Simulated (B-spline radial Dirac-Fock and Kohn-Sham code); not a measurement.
Nobelium (Z = 102). Computed with a B-spline radial code: a Dirac–Hartree–Slater potential of the neutral atom, no hole, surface-current nucleus.

Before looking at the plot, say what to expect. Its caption: Internal conversion coefficients by shell for electric multipoles at a transition energy of 101 keV (K and L shells).

The shells shown sum to 0.121 (E1), 22.1 (E2), 482 (E3), 5780 (E4), 55100 (E5). The largest bar is L1 for E1, L2 for E2, L2 for E3, L2 for E4, L2 for E5. The K shell is closed at this energy.

The result:

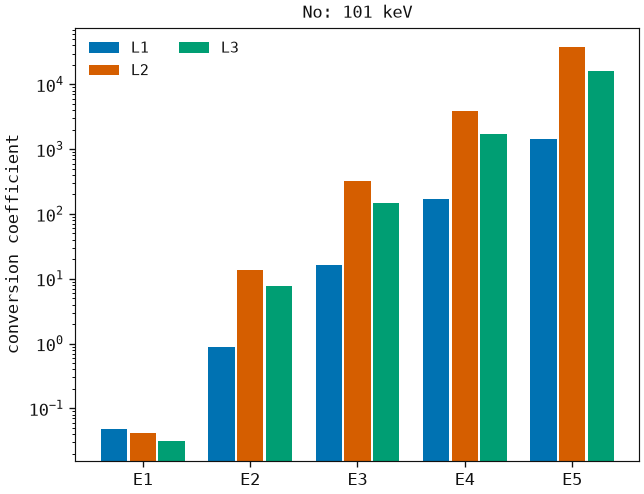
